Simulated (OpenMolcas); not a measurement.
Single-point calculation of P2H4 (part 1 of 2)

P2H4, SMILES PP, computed with CASSCF/ANO-RCC-VDZP, DKH2 (OpenMolcas 26.06).

The geometry comes from this level: PBE0-D4/def2-TZVP.

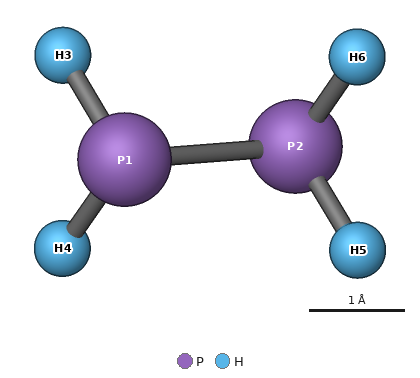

Figure 1. The structure (ball-and-stick view, seen on its broad side; atoms are numbered from 1 in the order of the input).

**The input**
```
&GATEWAY
 COORD
 input.xyz
 BASIS
 ANO-RCC-MB
 GROUP
 NoSym

&SEWARD

&RASSCF
 FILEORB
 $CurrDir/step1.ScfOrb
 ALTER
 1
 1 19 20
 SPIN
 1
 NACTEL
 4 0 0
 INACTIVE
 15
 RAS2
 4
 ORBLISTING
 Nothing
>>> COPY $Project.RunFile RUNFIL1
>>> COPY $Project.RasOrb INPORB

&GATEWAY
 COORD
 input.xyz
 BASIS
 ANO-RCC-VDZP
 GROUP
 NoSym
 RICD

&SEWARD
>>> COPY $Project.RunFile RUNFIL2

&EXPBAS

&RASSCF
 FILEORB
 $Project.ExpOrb
 SPIN
 1
 NACTEL
 4 0 0
 INACTIVE
 15
 RAS2
 4
 ORBLISTING
 Nothing
 ORBAPPEAR
 Compact
```

**File input.xyz**
```
6

P      0.365100    -1.048800    -0.082300
P     -0.365200     1.049100     0.078100
H     -0.497000    -1.521600     0.945000
H     -0.572100    -1.392900    -1.094900
H      0.502800     1.524600    -0.942900
H      0.566400     1.389600     1.097000
```

Hardware: 1 thread of Arm Neoverse V2, 24 GiB of memory available, shared host.

Command:
```bash
export MOLCAS_MEM=1860
pymolcas step2.input > step2.log
```

**Log**
```
--- Start Module: gateway ---

                                              &GATEWAY

                       available to each process: 1.9 GB of memory, 1 thread

++    Symmetry information:
      ---------------------

                    Character Table for C1

                             E
                    a        1  x, y, xy, Rz, z, xz, Ry, yz, Rx, I
--

++    Basis set information:
      ----------------------

      Basis set label: P.ANO-RCC...3S2P.

      Electronic valence basis set:
      ------------------
      Associated Effective Charge  15.000000 au
      Associated Actual Charge     15.000000 au
      Nuclear Model: Point charge

      Shell  nPrim  nBasis  Cartesian Spherical Contaminant
         s      17       3        X
         p      12       2        X

      Basis set label: H.ANO-RCC...1S.

      Electronic valence basis set:
      ------------------
      Associated Effective Charge   1.000000 au
      Associated Actual Charge      1.000000 au
      Nuclear Model: Point charge

      Shell  nPrim  nBasis  Cartesian Spherical Contaminant
         s       8       1        X
--

++    Molecular structure info:
      -------------------------

                    ************************************************
                    **** Cartesian Coordinates / bohr, angstrom ****
                    ************************************************

     Center  Label                x              y              z                     x              y              z
        1      P1               0.689939      -1.981945      -0.155524              0.365100      -1.048800      -0.082300
        2      P2              -0.690128       1.982512       0.147588             -0.365200       1.049100       0.078100
        3      H3              -0.939194      -2.875407       1.785791             -0.497000      -1.521600       0.945000
        4      H4              -1.081112      -2.632200      -2.069061             -0.572100      -1.392900      -1.094900
        5      H5               0.950154       2.881076      -1.781823              0.502800       1.524600      -0.942900
        6      H6               1.070341       2.625963       2.073030              0.566400       1.389600       1.097000

                    ***************************************
                    *    InterNuclear Distances / bohr    *
                    ***************************************

               1 P1            2 P2            3 H3            4 H4            5 H5            6 H6
    1 P1       0.000000
    2 P2       4.208726        0.000000
    3 H3       2.687202        5.132750        0.000000
    4 H4       2.687206        5.134390        3.865123        0.000000
    5 H5       5.134348        2.687112        7.030975        5.882581        0.000000
    6 H6       5.132638        2.687119        5.863942        7.030928        3.865154        0.000000

                    *******************************************
                    *    InterNuclear Distances / angstrom    *
                    *******************************************

               1 P1            2 P2            3 H3            4 H4            5 H5            6 H6
    1 P1       0.000000
    2 P2       2.227162        0.000000
    3 H3       1.422006        2.716134        0.000000
    4 H4       1.422008        2.717002        2.045335        0.000000
    5 H5       2.716980        1.421958        3.720632        3.112928        0.000000
    6 H6       2.716075        1.421962        3.103064        3.720607        2.045351        0.000000

                    **************************************
                    *    Valence Bond Angles / degree    *
                    **************************************
                          Atom centers                 Phi
                      3 H3       1 P1       4 H4        91.97
                      5 H5       2 P2       6 H6        91.98
--

            Nuclear Potential Energy             88.61905391 au

--- Stop Module: gateway /rc=_RC_ALL_IS_WELL_ ---

--- Start Module: seward ---

                                              &SEWARD

                       available to each process: 1.9 GB of memory, 1 thread

               SEWARD will generate:
                  Multipole Moment integrals up to order  2
                  Kinetic Energy integrals
                  Nuclear Attraction integrals (point charge)
                  One-Electron Hamiltonian integrals
                  Velocity integrals
                  Relativistic Douglas-Kroll-Hess integrals:
                    - Parametrization         : EXP
                    - DKH order of Hamiltonian: 2
                    - DKH order of Properties : 0
                         - multipole moment operators
                         - electric potential operators
                         - contact operators
                  Orbital angular momentum around ( -0.0001   0.0003  -0.0036 )
                  Velocity quadrupole around ( -0.0001   0.0003  -0.0036 )
                  Atomic mean-field integrals
                  Two-Electron Repulsion integrals

                   Integrals are discarded if absolute value <: 1.00E-14
                   Integral cutoff threshold is set to       <: 1.00E-16

            Nuclear Potential Energy             88.61905391 au

      Basis set specifications :
      Symmetry species         a
      Basis functions           22

--- Stop Module: seward /rc=_RC_ALL_IS_WELL_ ---

--- Start Module: rasscf ---

                                              &RASSCF

                       available to each process: 1.9 GB of memory, 1 thread

      Header of the ONEINT file:
      --------------------------

      OrdInt status: non-squared

      Cartesian coordinates in angstrom:
      -----------------------------------------------------
      No.  Label        X            Y            Z
      -----------------------------------------------------
       1   P1         0.36510000  -1.04880000  -0.08230000
       2   P2        -0.36520000   1.04910000   0.07810000
       3   H3        -0.49700000  -1.52160000   0.94500000
       4   H4        -0.57210000  -1.39290000  -1.09490000
       5   H5         0.50280000   1.52460000  -0.94290000
       6   H6         0.56640000   1.38960000   1.09700000
      -----------------------------------------------------
      Nuclear repulsion energy =   88.61905391

++    Wave function specifications:
      -----------------------------

      Number of closed shell electrons          30
      Number of electrons in active shells       4
      Max number of holes in RAS1 space          0
      Max nr of electrons in RAS3 space          0
      Number of inactive orbitals               15
      Number of active orbitals                  4
      Number of secondary orbitals               3
      Spin quantum number                      0.0
      State symmetry                             1
--

++    Orbital specifications:
      -----------------------

      Symmetry species                           1
                                                 a
      Frozen orbitals                            0
      Inactive orbitals                         15
      Active orbitals                            4
      RAS1 orbitals                              0
      RAS2 orbitals                              4
      RAS3 orbitals                              0
      Secondary orbitals                         3
      Deleted orbitals                           0
      Number of basis functions                 22
--

++    CI expansion specifications:
      ----------------------------

      Number of CSFs                            20
      Number of spin combinations               21
      Number of determinants                    36
      Number of root(s) required                 1
      Root chosen for geometry opt.              1
      CI root used                               1

      highest root included in the CI            1
      max. size of the explicit Hamiltonian     20
--

++    Optimization specifications:
      ----------------------------

      RASSCF algorithm: Conventional
      Maximum number of macro iterations       200
      Maximum number of SX iterations          100
      Threshold for RASSCF energy            1.000E-08
      Threshold for max MO rotation          1.000E-01
      Threshold for max BLB element          1.000E-04
      Level shift parameter                  5.000E-01
      Make Quasi-Newton update
--

      The MO-coefficients are taken from the file:
      step1.ScfOrb
      Title: SCF orbitals

      Total molecular charge    0.00

      Molecular orbitals exchanged:
        In symmetry  1 :  19  20

      ************************************************************************************************************************
      *                                            Wave function control section                                             *
      ************************************************************************************************************************

                                         RASSCF iterations: Energy and convergence statistics
                                         ----------------------------------------------------

          iter iter root      energy       change     param      element    value   shift minimum  type update hh:mm:ss
 Nr of preliminary CI iterations:   1
        1   1    8    1  -685.27318247    0.00E+00   3.17E-01*  15  17 1 -6.12E-03*  0.00   0.00    SX    NO    0:00:00
        2   1    9    1  -685.27815470   -4.97E-03*  1.99E-01*  15  17 1 -7.11E-03*  0.00   0.00    SX    NO    0:00:00
        3   1    8    1  -685.28098285   -2.83E-03*  1.16E-01*  15  17 1 -4.89E-03*  0.00   0.00    SX    NO    0:00:00
        4   1    8    1  -685.28212684   -1.14E-03* -6.84E-02   15  17 1 -2.88E-03*  0.00   0.00    SX    NO    0:00:00
        5   1    8    1  -685.28255325   -4.26E-04* -7.76E-02   12  18 1  1.76E-03*  0.00   2.46    LS   YES    0:00:00
        6   1    7    1  -685.28278055   -2.27E-04* -3.68E-02   12  18 1  1.33E-03*  0.00   1.33    QN   YES    0:00:00
        7   1    7    1  -685.28280919   -2.86E-05*  2.69E-02   17  21 1  7.01E-04*  0.00   1.43    QN   YES    0:00:00
        8   1    7    1  -685.28282155   -1.24E-05*  1.31E-01*  12  18 1 -2.11E-04*  0.00   2.50    QN   YES    0:00:00
        9   1    7    1  -685.28287484   -5.33E-05*  3.58E-01*  12  18 1 -1.70E-03*  0.00   2.50    QN   YES    0:00:00
       10   1    7    1  -685.28281500    5.98E-05* -7.30E-02   17  21 1 -6.65E-03*  0.00   0.46    SX   YES    0:00:00
       11   1    8    1  -685.28325089   -4.36E-04* -2.31E-01*  17  21 1 -4.57E-03*  0.00   2.50    QN   YES    0:00:00
       12   1    8    1  -685.28421446   -9.64E-04* -1.63E-01*  11  18 1 -4.05E-03*  0.00   1.10    QN   YES    0:00:00
       13   1    8    1  -685.28458499   -3.71E-04* -7.63E-02   12  18 1  4.36E-03*  0.00   1.36    QN   YES    0:00:00
       14   1    8    1  -685.28477668   -1.92E-04* -1.42E-01*  12  18 1  4.11E-03*  0.00   2.28    QN   YES    0:00:00
       15   1    8    1  -685.28501284   -2.36E-04* -7.43E-02   12  18 1  2.94E-03*  0.00   1.39    QN   YES    0:00:00
       16   1    7    1  -685.28514934   -1.37E-04*  6.36E-02   12  22 1 -1.51E-03*  0.00   1.27    QN   YES    0:00:00
       17   1    7    1  -685.28525963   -1.10E-04* -1.08E-01*  11  18 1 -9.56E-04*  0.00   2.24    QN   YES    0:00:00
       18   1    8    1  -685.28572925   -4.70E-04* -9.57E-02   12  18 1 -3.32E-03*  0.00   2.50    LS   YES    0:00:00
       19   1    8    1  -685.28632003   -5.91E-04* -8.97E-02   12  18 1 -5.82E-03*  0.00   2.50    SX   YES    0:00:00
       20   1    8    1  -685.28886011   -2.54E-03* -8.71E-02   14  16 1 -4.06E-03*  0.00   2.50    LS   YES    0:00:00
       21   1    8    1  -685.29149821   -2.64E-03* -8.54E-02   15  19 1  5.29E-03*  0.00   2.50    LS   YES    0:00:00
       22   1    9    1  -685.29353567   -2.04E-03*  1.96E-01*  15  19 1  6.38E-03*  0.00   1.96    QN   YES    0:00:00
       23   1    8    1  -685.28744749    6.09E-03*  2.19E-01*  11  18 1 -6.64E-03*  0.00  -0.50    QN   YES    0:00:00
       24   1    9    1  -685.29436152   -6.91E-03*  2.06E-01*  15  19 1  6.19E-03*  0.00   1.56    QN   YES    0:00:00
       25   1    8    1  -685.29525529   -8.94E-04* -8.03E-02   14  19 1  7.58E-03*  0.00   0.61    QN   YES    0:00:00
       26   1    8    1  -685.29618440   -9.29E-04* -4.44E-02   19  20 1  3.63E-03*  0.00   1.26    QN   YES    0:00:00
       27   1    8    1  -685.29608831    9.61E-05* -5.52E-02   15  19 1  4.45E-03*  0.00   0.21    SX   YES    0:00:00
       28   1    8    1  -685.29661518   -5.27E-04* -6.47E-02   19  20 1  2.44E-03*  0.00   2.38    LS   YES    0:00:00
       29   1    7    1  -685.29688920   -2.74E-04* -1.91E-02   16  20 1 -2.07E-03*  0.00   1.20    QN   YES    0:00:00
       30   1    7    1  -685.29694562   -5.64E-05* -6.14E-03   12  19 1 -1.06E-03*  0.00   1.30    QN   YES    0:00:00
       31   1    6    1  -685.29695299   -7.37E-06* -1.44E-03   17  21 1 -4.11E-04*  0.00   1.17    QN   YES    0:00:00
       32   1    6    1  -685.29695393   -9.37E-07* -1.84E-03   12  22 1  2.69E-04*  0.00   1.73    QN   YES    0:00:00
       33   1    6    1  -685.29695466   -7.33E-07* -1.39E-03   15  19 1  2.32E-04*  0.00   1.69    QN   YES    0:00:00
       34   1    6    1  -685.29695513   -4.66E-07* -1.01E-03   13  19 1 -1.31E-04*  0.00   1.52    QN   YES    0:00:00
       35   1    5    1  -685.29695532   -1.90E-07*  5.70E-04   11  18 1  6.38E-05   0.00   1.44    QN   YES    0:00:00
       36   1    5    1  -685.29695538   -6.64E-08* -5.01E-04   11  18 1  2.40E-05   0.00   1.50    QN   YES    0:00:00
       37   1    5    1  -685.29695541   -2.52E-08* -2.62E-04   13  19 1  2.19E-05   0.00   1.40    QN   YES    0:00:00
       38   1    4    1  -685.29695541   -6.28E-09   5.11E-05   13  19 1  8.37E-06   0.00   1.24    QN   YES    0:00:00
      Convergence after 38 iterations
       39   1    4    1  -685.29695542   -7.41E-10   5.11E-05   11  18 1 -1.50E-06   0.00   1.24    QN   YES    0:00:00

      ************************************************************************************************************************
                                                      Wave function printout:
                       occupation of active orbitals, and spin coupling of open shells (u,d: Spin up or down)
      ************************************************************************************************************************

      Note: transformation to natural orbitals
      has been made, which may change the order of the CSFs.

      printout of CI-coefficients larger than  0.05 for root  1
      energy=    -685.296955
      conf/sym  1111     Coeff  Weight
             1  2200  -0.98245 0.96522
             6  2020   0.13494 0.01821
            14  0202   0.10956 0.01200

      Natural orbitals and occupation numbers for root  1
      sym 1:   1.970964   1.958861   0.041111   0.029064

      ************************************************************************************************************************
      *                                                    Final results                                                     *
      ************************************************************************************************************************

++    Final optimization conditions:
      ------------------------------

      Average CI energy                            -685.29695542
      RASSCF energy for state  1                   -685.29695542
      Super-CI energy                                -0.00000000
      RASSCF energy change                           -0.00000000
      Max change in MO coefficients              -6.225E-05
      Max non-diagonal density matrix element     5.109E-05
      Maximum BLB matrix element                 -1.502E-06
      (orbital pair  11,  18 in symmetry   1)
      Norm of electronic gradient            4.140E-06
--

      Final state energy(ies):
      ------------------------

::    RASSCF root number  1 Total energy:   -685.29695542
      Von Neumann Entropy (Root   1) =  0.25407

      Mulliken population analysis for root number:  1
      -----------------------------------------------

++    Molecular charges:
      ------------------

      Mulliken charges per centre
      ---------------------------

                P1      P2      H3      H4      H5      H6
      Total   15.0682 15.0699  0.9662  0.9660  0.9633  0.9664

      N-E     -0.0682 -0.0699  0.0338  0.0340  0.0367  0.0336

      Total electronic charge=   34.000000

      Total            charge=   -0.000000
--

      Expectation values of various properties for root number:  1
      -----------------------------------------------------------

++    Molecular properties:
      ---------------------
```

Cost: the OpenMolcas run behind this (6 atoms in its input) took 6 s on one thread of Arm Neoverse V2. The machine was shared with other jobs.
